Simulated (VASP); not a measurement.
Nb$_{2}$SiO$_{2}$: geometry relaxation (part 1 of 5)

Nb$_{2}$SiO$_{2}$ (P1, 10 atoms in the cell), computed with Kohn-Sham DFT of a periodic cell, PBE, VASP PAW PBE potentials, recommended (VASP 6.6.1).

The structure was built on a prototype by a generator; it need not be a known phase. The run did not end well.

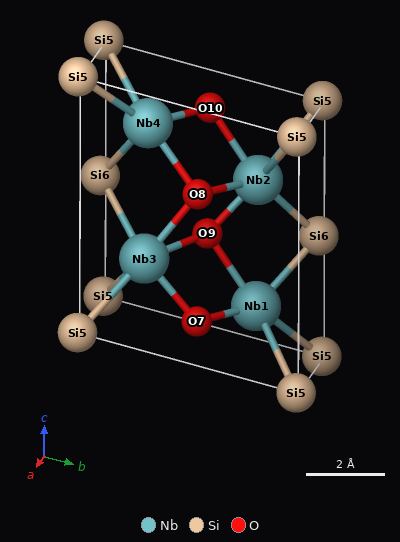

The structure as given in the input (ball-and-stick view of the cell of the calculation, set on other vectors, seen slightly off an axis; atoms are numbered from 1 in the order of the input). An atom can appear more than once, as a periodic image.

INCAR:
```
  PREC = Normal
  ENCUT = 520
  EDIFF = 1E-5
  ISMEAR = 0
  SIGMA = 0.15
  LREAL = Auto
  LASPH = T
  NELM = 80
  ALGO = Fast
  ISIF = 3
  LWAVE = F
  LCHARG = F
  GGA = PE
  IBRION = 2
  NSW = 110
  EDIFFG = -0.03
  ISYM = 0
  KPAR = 4
```

KPOINTS:
```
regular mesh
0
Gamma
  5 5 5
```

POSCAR:
```
Nb2SiO2
1.0
   -1.7607455200      1.7547637000      5.4100523800
    3.3363019100     -3.4899196200     10.7542787600
    1.7370658600      1.7212801400     -5.4069012100
Nb Si O
4 2 4
Direct
    0.3768449700      0.1907333400      0.0256128800
    0.3395662200      0.6789457600      0.9614203500
    0.6866342900      0.3083618000      0.0460074500
    0.6377471900      0.8327945900      0.0362731200
    0.0348034400      0.0066597100      0.0541083400
    0.0988361300      0.4856623200      0.0833764500
    0.7337584300      0.1271907800      0.4845513400
    0.7693066400      0.6311660000      0.5209643300
    0.3246697900      0.4130990600      0.6472343000
    0.2603122100      0.8962158600      0.5461123900
```

Run on 4 threads of Intel Xeon (Sapphire Rapids), 176 GiB of memory available, shared host.

Command:
```bash
cat potpaw_PBE.64/Nb_sv/POTCAR potpaw_PBE.64/Si/POTCAR potpaw_PBE.64/O/POTCAR > POTCAR
mpirun -np 4 vasp_std > vasp.out
```

OSZICAR:
```
N       E                     dE             d eps       ncg     rms          rms(c)
DAV:   1     0.997853645308E+03    0.99785E+03   -0.45986E+04  6300   0.171E+03
DAV:   2     0.305245650684E+01   -0.99480E+03   -0.97400E+03  7782   0.666E+02
DAV:   3    -0.918491554675E+02   -0.94902E+02   -0.93715E+02 10024   0.167E+02
DAV:   4    -0.981865789813E+02   -0.63374E+01   -0.62970E+01 10496   0.372E+01
DAV:   5    -0.985116071670E+02   -0.32503E+00   -0.32358E+00 10048   0.831E+00    0.249E+01
RMM:   6    -0.832951923934E+02    0.15216E+02   -0.74192E+01  8334   0.352E+01    0.784E+00
RMM:   7    -0.840323332978E+02   -0.73714E+00   -0.16090E+01  9472   0.128E+01    0.440E+00
RMM:   8    -0.842571415346E+02   -0.22481E+00   -0.35349E+00 10075   0.670E+00    0.263E+00
RMM:   9    -0.843004725483E+02   -0.43331E-01   -0.95157E-01  9592   0.412E+00    0.129E+00
RMM:  10    -0.843505988408E+02   -0.50126E-01   -0.58994E-01  9904   0.266E+00    0.535E-01
RMM:  11    -0.843834757773E+02   -0.32877E-01   -0.36917E-01 10745   0.191E+00    0.386E-01
RMM:  12    -0.843984461322E+02   -0.14970E-01   -0.16736E-01 10838   0.132E+00    0.250E-01
RMM:  13    -0.844062081257E+02   -0.77620E-02   -0.88158E-02 10516   0.103E+00    0.809E-02
RMM:  14    -0.844133864184E+02   -0.71783E-02   -0.75004E-02 11072   0.772E-01    0.116E-01
RMM:  15    -0.844168456252E+02   -0.34592E-02   -0.36994E-02 11483   0.613E-01    0.100E-01
RMM:  16    -0.844198874188E+02   -0.30418E-02   -0.32067E-02 10932   0.474E-01    0.921E-02
RMM:  17    -0.844212693047E+02   -0.13819E-02   -0.15210E-02 10813   0.421E-01    0.433E-02
RMM:  18    -0.844227548331E+02   -0.14855E-02   -0.15621E-02 10164   0.330E-01    0.774E-02
RMM:  19    -0.844235135299E+02   -0.75870E-03   -0.81502E-03 10148   0.261E-01    0.771E-02
RMM:  20    -0.844242477345E+02   -0.73420E-03   -0.73732E-03  9781   0.213E-01    0.108E-01
RMM:  21    -0.844245911535E+02   -0.34342E-03   -0.39016E-03  9627   0.177E-01    0.102E-01
RMM:  22    -0.844249561105E+02   -0.36496E-03   -0.36434E-03  9337   0.146E-01    0.119E-01
RMM:  23    -0.844251149489E+02   -0.15884E-03   -0.20071E-03  9282   0.124E-01    0.109E-01
RMM:  24    -0.844252516833E+02   -0.13673E-03   -0.17928E-03  8720   0.102E-01    0.999E-02
RMM:  25    -0.844253381408E+02   -0.86458E-04   -0.10020E-03  8307   0.872E-02    0.988E-02
RMM:  26    -0.844254236904E+02   -0.85550E-04   -0.89731E-04  7644   0.691E-02    0.102E-01
RMM:  27    -0.844254636657E+02   -0.39975E-04   -0.54036E-04  7261   0.606E-02    0.997E-02
RMM:  28    -0.844255102523E+02   -0.46587E-04   -0.46548E-04  6585   0.505E-02    0.104E-01
RMM:  29    -0.844255310700E+02   -0.20818E-04   -0.29641E-04  6297   0.451E-02    0.101E-01
RMM:  30    -0.844255519616E+02   -0.20892E-04   -0.25032E-04  5788   0.387E-02    0.101E-01
RMM:  31    -0.844255667436E+02   -0.14782E-04   -0.17600E-04  5458   0.340E-02    0.100E-01
RMM:  32    -0.844255809010E+02   -0.14157E-04   -0.13739E-04  5261   0.293E-02    0.102E-01
RMM:  33    -0.844256034319E+02   -0.22531E-04   -0.93658E-05  4954   0.279E-02    0.110E-01
RMM:  34    -0.844256033922E+02    0.39701E-07   -0.77681E-05  4677   0.237E-02
   1 F= -.84425603E+02 E0= -.84409145E+02  d E =-.844256E+02
       N       E                     dE             d eps       ncg     rms          rms(c)
DAV:   1    -0.836536442663E+02    0.77196E+00   -0.80590E+02  6858   0.176E+02    0.971E+00
RMM:   2    -0.852487359263E+02   -0.15951E+01   -0.41686E+01  7575   0.478E+01    0.681E+00
RMM:   3    -0.855279470632E+02   -0.27921E+00   -0.10020E+01  9276   0.211E+01    0.382E+00
RMM:   4    -0.855044655668E+02    0.23481E-01   -0.30591E+00  9857   0.996E+00    0.208E+00
RMM:   5    -0.854789586333E+02    0.25507E-01   -0.87388E-01 10171   0.481E+00    0.891E-01
RMM:   6    -0.855046069156E+02   -0.25648E-01   -0.42213E-01 11051   0.244E+00    0.566E-01
RMM:   7    -0.855208092163E+02   -0.16202E-01   -0.22534E-01 11349   0.162E+00    0.325E-01
RMM:   8    -0.855338130047E+02   -0.13004E-01   -0.14506E-01 11638   0.119E+00    0.191E-01
RMM:   9    -0.855417234676E+02   -0.79105E-02   -0.84213E-02 11334   0.918E-01    0.124E-01
RMM:  10    -0.855475404586E+02   -0.58170E-02   -0.60175E-02 11415   0.747E-01    0.591E-02
RMM:  11    -0.855511543565E+02   -0.36139E-02   -0.37606E-02 11476   0.618E-01    0.394E-02
RMM:  12    -0.855538830522E+02   -0.27287E-02   -0.28047E-02 11207   0.510E-01    0.201E-02
RMM:  13    -0.855556318970E+02   -0.17488E-02   -0.17993E-02 10865   0.427E-01    0.195E-02
RMM:  14    -0.855569605300E+02   -0.13286E-02   -0.13608E-02 10827   0.360E-01    0.170E-02
RMM:  15    -0.855578660131E+02   -0.90548E-03   -0.92680E-03 10758   0.304E-01    0.266E-02
RMM:  16    -0.855585581367E+02   -0.69212E-03   -0.69963E-03 10694   0.255E-01    0.441E-02
RMM:  17    -0.855590270296E+02   -0.46889E-03   -0.47825E-03 10619   0.214E-01    0.519E-02
RMM:  18    -0.855593751592E+02   -0.34813E-03   -0.35527E-03 10367   0.181E-01    0.577E-02
RMM:  19    -0.855596088708E+02   -0.23371E-03   -0.24087E-03 10182   0.155E-01    0.600E-02
RMM:  20    -0.855598011599E+02   -0.19229E-03   -0.19281E-03  9728   0.133E-01    0.676E-02
RMM:  21    -0.855599311723E+02   -0.13001E-03   -0.13151E-03  9542   0.115E-01    0.722E-02
RMM:  22    -0.855600325346E+02   -0.10136E-03   -0.10328E-03  9131   0.988E-02    0.741E-02
RMM:  23    -0.855601035815E+02   -0.71047E-04   -0.72018E-04  8751   0.863E-02    0.777E-02
RMM:  24    -0.855601585043E+02   -0.54923E-04   -0.56954E-04  8321   0.750E-02    0.781E-02
RMM:  25    -0.855601991077E+02   -0.40603E-04   -0.38733E-04  7854   0.678E-02    0.831E-02
RMM:  26    -0.855602303704E+02   -0.31263E-04   -0.32636E-04  7614   0.602E-02    0.834E-02
RMM:  27    -0.855602535479E+02   -0.23178E-04   -0.23046E-04  7245   0.535E-02    0.857E-02
RMM:  28    -0.855602725485E+02   -0.19001E-04   -0.18398E-04  7016   0.477E-02    0.870E-02
RMM:  29    -0.855602862527E+02   -0.13704E-04   -0.13496E-04  6736   0.431E-02    0.887E-02
RMM:  30    -0.855602973812E+02   -0.11129E-04   -0.11368E-04  6481   0.389E-02    0.893E-02
RMM:  31    -0.855603049163E+02   -0.75351E-05   -0.80953E-05  6174   0.351E-02
   2 F= -.85560305E+02 E0= -.85543405E+02  d E =-.113470E+01
       N       E                     dE             d eps       ncg     rms          rms(c)
DAV:   1    -0.856582878348E+02   -0.97990E-01   -0.46957E+01  7560   0.422E+01    0.274E+00
RMM:   2    -0.856372635871E+02    0.21024E-01   -0.18652E+00  7305   0.987E+00    0.148E+00
RMM:   3    -0.856386570177E+02   -0.13934E-02   -0.55380E-01  8667   0.502E+00    0.657E-01
RMM:   4    -0.856469063233E+02   -0.82493E-02   -0.15187E-01  9962   0.208E+00    0.510E-01
RMM:   5    -0.856479000180E+02   -0.99369E-03   -0.41138E-02 10598   0.944E-01    0.353E-01
RMM:   6    -0.856492221628E+02   -0.13221E-02   -0.29209E-02 10112   0.758E-01    0.166E-01
RMM:   7    -0.856492374907E+02   -0.15328E-04   -0.11093E-02 10370   0.486E-01    0.734E-02
RMM:   8    -0.856501671473E+02   -0.92966E-03   -0.90104E-03 11336   0.286E-01    0.968E-02
RMM:   9    -0.856505135801E+02   -0.34643E-03   -0.41406E-03 11031   0.203E-01    0.544E-02
RMM:  10    -0.856507654933E+02   -0.25191E-03   -0.25406E-03 10706   0.154E-01    0.268E-02
RMM:  11    -0.856509143575E+02   -0.14886E-03   -0.14457E-03 10046   0.119E-01    0.929E-03
RMM:  12    -0.856510126652E+02   -0.98308E-04   -0.10025E-03 10087   0.997E-02    0.709E-03
RMM:  13    -0.856510686852E+02   -0.56020E-04   -0.58236E-04  9492   0.783E-02    0.388E-03
RMM:  14    -0.856511137133E+02   -0.45028E-04   -0.46456E-04  9075   0.672E-02    0.301E-03
RMM:  15    -0.856511404252E+02   -0.26712E-04   -0.28130E-04  8076   0.550E-02    0.265E-03
RMM:  16    -0.856511600719E+02   -0.19647E-04   -0.20494E-04  7610   0.481E-02    0.201E-03
RMM:  17    -0.856511725689E+02   -0.12497E-04   -0.13163E-04  6912   0.422E-02    0.131E-03
RMM:  18    -0.856511822154E+02   -0.96465E-05   -0.10198E-04  6535   0.369E-02    0.205E-03
RMM:  19    -0.856511879037E+02   -0.56882E-05   -0.62978E-05  6153   0.335E-02
   3 F= -.85651188E+02 E0= -.85635609E+02  d E =-.122558E+01
       N       E                     dE             d eps       ncg     rms          rms(c)
DAV:   1    -0.879551356100E+02   -0.23040E+01   -0.23418E+02  7178   0.113E+02    0.131E+01
RMM:   2    -0.857854231355E+02    0.21697E+01   -0.16414E+01  7530   0.301E+01    0.508E+00
RMM:   3    -0.857073932331E+02    0.78030E-01   -0.71349E+00  8653   0.170E+01    0.236E+00
RMM:   4    -0.857868836954E+02   -0.79490E-01   -0.14371E+00  9992   0.662E+00    0.149E+00
RMM:   5    -0.857771465936E+02    0.97371E-02   -0.37780E-01  9496   0.344E+00    0.744E-01
RMM:   6    -0.857930867749E+02   -0.15940E-01   -0.17561E-01 10605   0.177E+00    0.506E-01
RMM:   7    -0.857907333257E+02    0.23534E-02   -0.54482E-02 11003   0.113E+00    0.355E-01
RMM:   8    -0.857960540994E+02   -0.53208E-02   -0.42229E-02 11288   0.744E-01    0.208E-01
RMM:   9    -0.857975434031E+02   -0.14893E-02   -0.16283E-02 11467   0.571E-01    0.714E-02
RMM:  10    -0.857988200263E+02   -0.12766E-02   -0.13171E-02 11576   0.430E-01    0.596E-02
RMM:  11    -0.857994581130E+02   -0.63809E-03   -0.64100E-03 11209   0.323E-01    0.430E-02
RMM:  12    -0.857999466246E+02   -0.48851E-03   -0.48579E-03 10869   0.272E-01    0.178E-02
RMM:  13    -0.858002531184E+02   -0.30649E-03   -0.30979E-03 10780   0.228E-01    0.139E-02
RMM:  14    -0.858004912102E+02   -0.23809E-03   -0.24142E-03 10636   0.193E-01    0.831E-03
RMM:  15    -0.858006479106E+02   -0.15670E-03   -0.15922E-03 10573   0.164E-01    0.535E-03
RMM:  16    -0.858007703525E+02   -0.12244E-03   -0.12304E-03 10209   0.139E-01    0.581E-03
RMM:  17    -0.858008576690E+02   -0.87317E-04   -0.87522E-04  9850   0.119E-01    0.770E-03
RMM:  18    -0.858009223864E+02   -0.64717E-04   -0.65270E-04  9225   0.101E-01    0.138E-02
RMM:  19    -0.858009708610E+02   -0.48475E-04   -0.47665E-04  8724   0.873E-02    0.145E-02
RMM:  20    -0.858010051263E+02   -0.34265E-04   -0.33976E-04  8147   0.762E-02    0.155E-02
RMM:  21    -0.858010306660E+02   -0.25540E-04   -0.25459E-04  7729   0.678E-02    0.159E-02
RMM:  22    -0.858010502626E+02   -0.19597E-04   -0.19981E-04  7244   0.605E-02    0.190E-02
RMM:  23    -0.858010645628E+02   -0.14300E-04   -0.14312E-04  6984   0.540E-02    0.201E-02
RMM:  24    -0.858010754310E+02   -0.10868E-04   -0.11064E-04  6558   0.490E-02    0.205E-02
RMM:  25    -0.858010832794E+02   -0.78484E-05   -0.79975E-05  6584   0.454E-02
   4 F= -.85801083E+02 E0= -.85782232E+02  d E =-.149895E+00
       N       E                     dE             d eps       ncg     rms          rms(c)
DAV:   1    -0.862335574973E+02   -0.43248E+00   -0.35925E+01  6952   0.436E+01    0.459E+00
RMM:   2    -0.859178514018E+02    0.31571E+00   -0.21865E+00  7509   0.116E+01    0.192E+00
RMM:   3    -0.859191621994E+02   -0.13108E-02   -0.10995E+00  8706   0.653E+00    0.762E-01
RMM:   4    -0.859261467661E+02   -0.69846E-02   -0.18567E-01  9472   0.258E+00    0.519E-01
RMM:   5    -0.859219829950E+02    0.41638E-02   -0.52060E-02 10241   0.135E+00    0.345E-01
RMM:   6    -0.859215370515E+02    0.44594E-03   -0.44679E-02  9854   0.846E-01    0.208E-01
RMM:   7    -0.859202328634E+02    0.13042E-02   -0.11628E-02  9595   0.595E-01    0.999E-02
RMM:   8    -0.859208103806E+02   -0.57752E-03   -0.61885E-03 11437   0.296E-01    0.429E-02
RMM:   9    -0.859210391727E+02   -0.22879E-03   -0.24571E-03 11003   0.171E-01    0.239E-02
RMM:  10    -0.859211797027E+02   -0.14053E-03   -0.15250E-03 11107   0.132E-01    0.176E-02
RMM:  11    -0.859212706524E+02   -0.90950E-04   -0.10252E-03 10616   0.109E-01    0.747E-03
RMM:  12    -0.859213366652E+02   -0.66013E-04   -0.70542E-04 10190   0.905E-02    0.455E-03
RMM:  13    -0.859213794945E+02   -0.42829E-04   -0.44738E-04  9670   0.725E-02    0.508E-03
RMM:  14    -0.859214092741E+02   -0.29780E-04   -0.30914E-04  9174   0.603E-02    0.658E-03
RMM:  15    -0.859214292031E+02   -0.19929E-04   -0.20721E-04  8170   0.508E-02    0.841E-03
RMM:  16    -0.859214418795E+02   -0.12676E-04   -0.13995E-04  7372   0.436E-02    0.811E-03
RMM:  17    -0.859214495069E+02   -0.76274E-05   -0.87453E-05  6757   0.386E-02
   5 F= -.85921450E+02 E0= -.85904242E+02  d E =-.270262E+00
       N       E                     dE             d eps       ncg     rms          rms(c)
DAV:   1    -0.858616823895E+02    0.59759E-01   -0.55070E+01  6972   0.489E+01    0.212E+00
RMM:   2    -0.860351201010E+02   -0.17344E+00   -0.27495E+00  7252   0.125E+01    0.121E+00
RMM:   3    -0.860678283654E+02   -0.32708E-01   -0.58219E-01  8718   0.556E+00    0.600E-01
RMM:   4    -0.860771761598E+02   -0.93478E-02   -0.17726E-01  9941   0.244E+00    0.376E-01
RMM:   5    -0.860791258573E+02   -0.19497E-02   -0.48160E-02 10466   0.116E+00    0.205E-01
RMM:   6    -0.860811730878E+02   -0.20472E-02   -0.25228E-02 10892   0.640E-01    0.911E-02
RMM:   7    -0.860824170572E+02   -0.12440E-02   -0.13582E-02 11426   0.388E-01    0.679E-02
RMM:   8    -0.860832071128E+02   -0.79006E-03   -0.83564E-03 11086   0.280E-01    0.368E-02
RMM:   9    -0.860836813889E+02   -0.47428E-03   -0.49236E-03 10693   0.219E-01    0.183E-02
RMM:  10    -0.860840190595E+02   -0.33767E-03   -0.35115E-03 10652   0.181E-01    0.127E-02
RMM:  11    -0.860842330960E+02   -0.21404E-03   -0.22194E-03 10243   0.148E-01    0.773E-03
RMM:  12    -0.860843956470E+02   -0.16255E-03   -0.16732E-03 10303   0.124E-01    0.457E-03
RMM:  13    -0.860844972374E+02   -0.10159E-03   -0.10468E-03  9719   0.101E-01    0.305E-03
RMM:  14    -0.860845728164E+02   -0.75579E-04   -0.78086E-04  9390   0.848E-02    0.253E-03
RMM:  15    -0.860846203005E+02   -0.47484E-04   -0.49203E-04  8624   0.714E-02    0.184E-03
RMM:  16    -0.860846554242E+02   -0.35124E-04   -0.36199E-04  8199   0.608E-02    0.118E-03
RMM:  17    -0.860846792535E+02   -0.23829E-04   -0.24839E-04  7606   0.532E-02    0.203E-03
RMM:  18    -0.860846964806E+02   -0.17227E-04   -0.18010E-04  7189   0.457E-02    0.194E-03
RMM:  19    -0.860847080881E+02   -0.11607E-04   -0.12151E-04  6746   0.408E-02    0.447E-03
RMM:  20    -0.860847172257E+02   -0.91376E-05   -0.96272E-05  6489   0.357E-02
   6 F= -.86084717E+02 E0= -.86068884E+02  d E =-.163268E+00
       N       E                     dE             d eps       ncg     rms          rms(c)
DAV:   1    -0.860784408027E+02    0.62673E-02   -0.31399E+00  7592   0.117E+01    0.496E-01
RMM:   2    -0.860884245311E+02   -0.99837E-02   -0.15594E-01  7356   0.294E+00    0.286E-01
RMM:   3    -0.860901529855E+02   -0.17285E-02   -0.31557E-02  8787   0.129E+00    0.142E-01
RMM:   4    -0.860906249863E+02   -0.47200E-03   -0.98866E-03  9938   0.565E-01    0.857E-02
RMM:   5    -0.860907579012E+02   -0.13291E-03   -0.28614E-03 10711   0.272E-01    0.467E-02
RMM:   6    -0.860908873940E+02   -0.12949E-03   -0.15378E-03 10975   0.153E-01    0.228E-02
RMM:   7    -0.860909680327E+02   -0.80639E-04   -0.90729E-04 10406   0.990E-02    0.127E-02
RMM:   8    -0.860910228798E+02   -0.54847E-04   -0.57380E-04  9501   0.760E-02    0.804E-03
RMM:   9    -0.860910593454E+02   -0.36466E-04   -0.37627E-04  9172   0.625E-02    0.506E-03
```

The PBE cell relaxation behind this (10 atoms in its input) was stopped at its time limit after 54 min of wall time on 4 MPI ranks of Intel Xeon Platinum 8488C (Sapphire Rapids). The machine was shared, so the time is rough.
